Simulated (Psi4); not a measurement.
**UMP2/aug-cc-pVTZ (density fitting, density fitting for correlation, sweep point 9) run of LiO (SMILES [Li][O])**

What is the energy change on altering one bond length of LiO at UMP2/aug-cc-pVTZ (density fitting, density fitting for correlation, sweep point 9)? 

Program for the calculation: Psi4 1.11.

### Step 1. The system as given

The species is LiO (2 atoms), meant as a doublet with charge 0. SMILES: `[Li][O]`. Geometry: a GFN2-xTB relaxation, a rough one for these elements and not checked as a minimum.

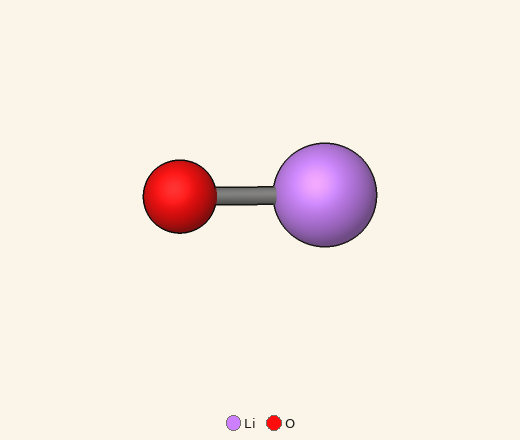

The structure, seen from a chosen angle (lithium purple, oxygen red).

### Step 2. A single-point energy at UMP2/aug-cc-pVTZ (density fitting, density fitting for correlation, sweep point 9)

input.dat reads:

```
memory 1600 MB

molecule m {
  0 2
  Li     0.000000     0.000000     0.000000
  O      0.000000     0.000000     1.565800
  symmetry c1
}

set reference uhf
set puream true
set scf_type df
set num_frozen_docc 1
set maxiter 100

result, w = energy("mp2/aug-cc-pVTZ", return_wfn=True)
```

On the command line:

```
$ psi4 -n 1 input.dat output.dat
```

output.dat:

```text
[...]
  Running in c1 symmetry.
[...]
  Nuclear repulsion =    8.111031457453059
[...]
  Multiplicity = 2
[...]
  Nalpha       = 6
  Nbeta        = 5
[...]
    Number of basis functions: 92
[...]
   @DF-UHF iter   1:   -82.23780050138403   -9.40449e-01   4.40733e-03 ADIIS/DIIS
[...]
   @DF-UHF iter  12:   -82.30798742688886   -6.72173e-12   4.01971e-09 DIIS
[...]
   @S^2 Observed:                7.586817822E-01
[...]
    Orbital Energies [Eh]
    ---------------------
    Alpha Occupied:
       1A    -20.475193     2A     -2.424373     3A     -1.187640
       4A     -0.506269     5A     -0.437961     6A     -0.413823
    Alpha Virtual:
       7A     -0.009190     8A      0.016292     9A      0.017059
      10A      0.022808    11A      0.029091    12A      0.055173
      13A      0.057284    14A      0.076712    15A      0.111434
      16A      0.111469    17A      0.116386    18A      0.116652
      19A      0.119401    20A      0.136068    21A      0.164571
      22A      0.170539    23A      0.236694    24A      0.260292
      25A      0.265574    26A      0.269874    27A      0.293775
[...]
  @DF-UHF Final Energy:   -82.30798742688886
   => Energetics <=
    Nuclear Repulsion Energy =              8.1110314574530591
    One-Electron Energy =                -130.7506519227637227
    Two-Electron Energy =                  40.3316330384217991
    Total Energy =                        -82.3079874268888574
  UHF NO Occupations:
  HONO-2 :    4  A 1.9981739
  HONO-1 :    5  A 1.9980942
[...]
 Multipole Moments:
 ------------------------------------------------------------------------------------
     Multipole            Electronic (a.u.)      Nuclear  (a.u.)        Total (a.u.)
 ------------------------------------------------------------------------------------
 L = 1.  Multiply by 2.5417464519 to convert [e a0] to [Debye]
 Dipole X            :         -0.0000000            0.0000000           -0.0000000
 Dipole Y            :         -0.0000000            0.0000000           -0.0000000
 Dipole Z            :         -3.5447695            1.0471304           -2.4976391
 Magnitude           :                                                    2.4976391
[...]
```

Run time: 2.9 s. Hardware: 1 thread of Intel Xeon Platinum 8259CL at 2.50GHz (Skylake/Cascade Lake), shared host; peak memory 0.26 GiB.

### Step 3. The distorted shape, same level

calc.inp reads:

```
memory 1600 mb

molecule {
  0 2
  Li     0.000000     0.000000    -0.313200
  O      0.000000     0.000000     1.565800
  symmetry c1
}

set globals {
  basis aug-cc-pVTZ
  reference uhf
  puream true
  scf_type df
  num_frozen_docc 1
  maxiter 100
}

e_tot, wfn = energy('mp2', return_wfn=True)
print_variables()
```

On the command line:

```
$ psi4 calc.inp calc.out -n 1
```

calc.out:

```text
[...]
  Running in c1 symmetry.
[...]
  Nuclear repulsion =    6.759048992059605
[...]
  Multiplicity = 2
[...]
  Nalpha       = 6
  Nbeta        = 5
[...]
    Number of basis functions: 92
[...]
   @DF-UHF iter   1:   -82.23647800699882   -9.68042e-01   4.17821e-03 ADIIS/DIIS
[...]
   @DF-UHF iter  12:   -82.30488362520744   -1.08855e-11   5.55243e-09 DIIS
[...]
   @S^2 Observed:                7.616683715E-01
[...]
    Orbital Energies [Eh]
    ---------------------
    Alpha Occupied:
       1A    -20.469191     2A     -2.466602     3A     -1.163316
       4A     -0.485952     5A     -0.410167     6A     -0.392659
    Alpha Virtual:
       7A     -0.015945     8A      0.015010     9A      0.015817
      10A      0.019177    11A      0.029660    12A      0.049989
      13A      0.051718    14A      0.073509    15A      0.108248
      16A      0.108319    17A      0.112358    18A      0.117475
      19A      0.120509    20A      0.138241    21A      0.151360
      22A      0.155595    23A      0.227487    24A      0.262690
      25A      0.265138    26A      0.268858    27A      0.289039
[...]
  @DF-UHF Final Energy:   -82.30488362520744
   => Energetics <=
    Nuclear Repulsion Energy =              6.7590489920596051
    One-Electron Energy =                -128.1521923688373477
    Two-Electron Energy =                  39.0882597515703054
    Total Energy =                        -82.3048836252074381
  UHF NO Occupations:
  HONO-2 :    4  A 1.9979257
  HONO-1 :    5  A 1.9975949
[...]
 Multipole Moments:
 ------------------------------------------------------------------------------------
     Multipole            Electronic (a.u.)      Nuclear  (a.u.)        Total (a.u.)
 ------------------------------------------------------------------------------------
 L = 1.  Multiply by 2.5417464519 to convert [e a0] to [Debye]
 Dipole X            :         -0.0000000            0.0000000           -0.0000000
 Dipole Y            :         -0.0000000            0.0000000           -0.0000000
 Dipole Z            :         -4.2482225            1.2565832           -2.9916392
 Magnitude           :                                                    2.9916392
[...]
```

It took 2.8 s on 1 thread of Intel Xeon Platinum 8259CL at 2.50GHz (Skylake/Cascade Lake), shared host; peak memory 0.26 GiB.

### Step 4. Summary of results

At UMP2/aug-cc-pVTZ (density fitting, density fitting for correlation, sweep point 9), 1 core orbital frozen:

| quantity | value |
| --- | --- |
| first shape: total energy | -82.53338 Eh |
| first shape: HOMO energy (Hartree–Fock orbitals) (highest over α and β) | -9.85 eV |
| first shape: LUMO energy (Hartree–Fock orbitals) (lowest over α and β) | -0.25 eV |
| first shape: correlation energy (1 core orbital frozen) | -225.4 mEh |
| first shape: ⟨S²⟩ of the reference determinant | 0.759 |
| distorted shape: total energy | -82.53262 Eh |
| distorted shape: HOMO energy (Hartree–Fock orbitals) (highest over α and β) | -9.16 eV |
| distorted shape: LUMO energy (Hartree–Fock orbitals) (lowest over α and β) | -0.43 eV |
| distorted shape: correlation energy (1 core orbital frozen) | -227.7 mEh |
| distorted shape: ⟨S²⟩ of the reference determinant | 0.762 |
| energy change with the Li1–O2 bond stretched from 1.566 to 1.879 Å | 0.021 eV |

What this shows: With the Li1–O2 bond stretched from 1.566 to 1.879 Å the energy rises by 0.02 eV (2.0 kJ/mol). The first shape isn't relaxed at this level, so the change isn't measured from a minimum.
